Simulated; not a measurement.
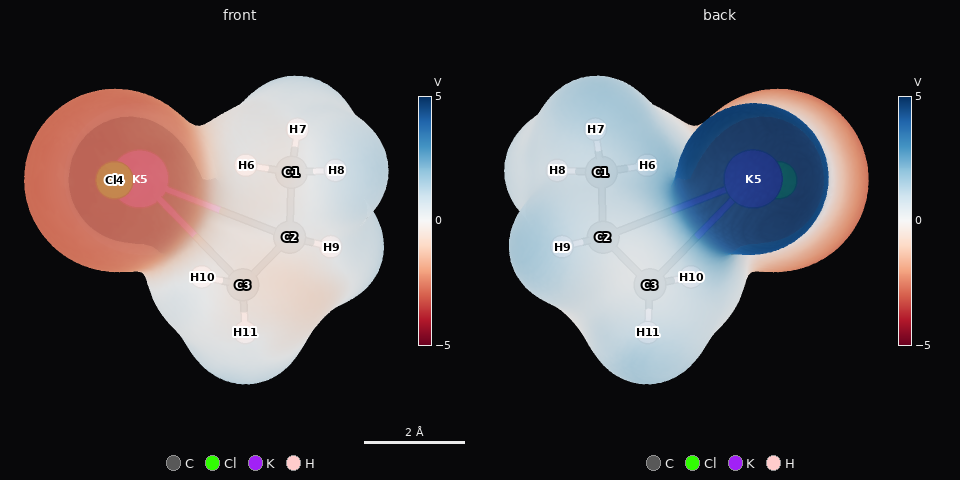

Figure. C$_{3}$H$_{6}$ClK. The electrostatic potential painted on the density surface at 0.004 e/bohr³, seen from the front and from behind; red is negative and blue positive.

Geometry: PBE-D3(BJ)/def2-SVP.

Method: isolated molecule in a Gaussian basis; Kohn-Sham density functional theory, functional PBE0.

Input

```
crystal:
  periodic: [false, false, false]
  atoms:
    - {symbol: C, position_ang: [-3.366231, 0.597941, -0.338656]}
    - {symbol: C, position_ang: [-3.564020, -0.775526, -0.916341]}
    - {symbol: C, position_ang: [-2.557605, -1.609865, -1.258682]}
    - {symbol: Cl, position_ang: [0.076114, -0.089129, 0.761630]}
    - {symbol: K, position_ang: [-1.844197, -1.679979, 1.842499]}
    - {symbol: H, position_ang: [-2.295277, 0.786813, -0.100312]}
    - {symbol: H, position_ang: [-3.982591, 0.751841, 0.575892]}
    - {symbol: H, position_ang: [-3.712816, 1.373292, -1.056239]}
    - {symbol: H, position_ang: [-4.609219, -1.095064, -1.096993]}
    - {symbol: H, position_ang: [-1.503295, -1.301315, -1.107009]}
    - {symbol: H, position_ang: [-2.761971, -2.590498, -1.719759]}
basis:
  gaussian:
    orbitals: def2-TZVPD
hamiltonian:
  xc: {name: PBE0}
output:
  forces: true
  orbitals: {seedname: orbitals}
```

Launched as:

```sh
dft run input.yaml --threads 2 --pin off --max-ram 4350MiB --events-out events.jsonl --progress --plain --runs-dir runs
```

> Describe the electrostatic potential map.

The most negative region (about −2.8 V) lies over Cl4, the most positive (about +4.8 V) over K5.

> How polar is the molecule by this calculation?

Its dipole moment is 9.39 D.

Time and hardware: the run behind this (11 atoms in its input) needed 13 s on 2 threads of Arm Neoverse V1. The host was shared with other jobs. The program was a development build.
